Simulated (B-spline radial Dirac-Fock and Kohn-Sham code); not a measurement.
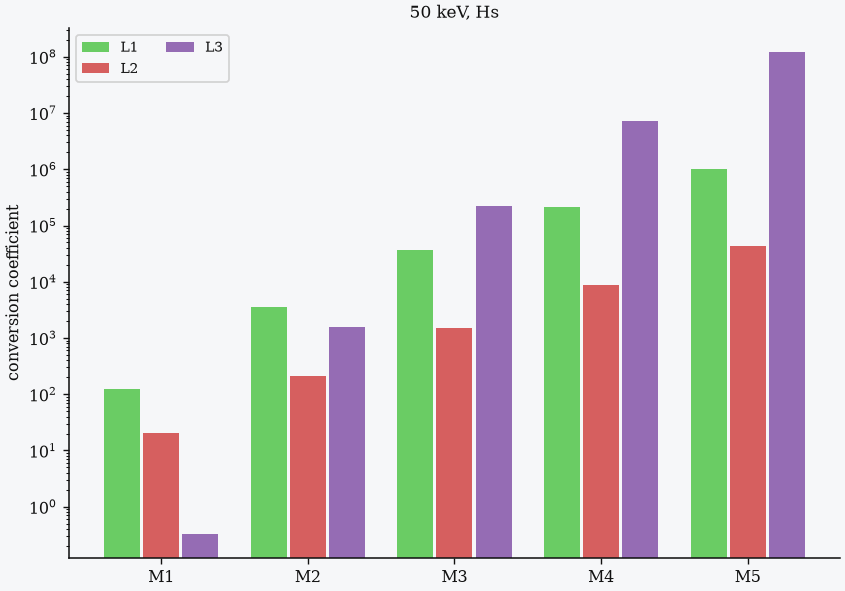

Internal conversion coefficients by shell for magnetic multipoles at a transition energy of 50 keV (K and L shells). Species: hassium (Z = 108). Level of theory: a Dirac–Hartree–Slater potential of the neutral atom, no hole, surface-current nucleus; calculated with a B-spline radial code.

> How does the sum of the shells shown change with multipole order?

From 146 for M1 to 1.22 × 10⁸ for M5.
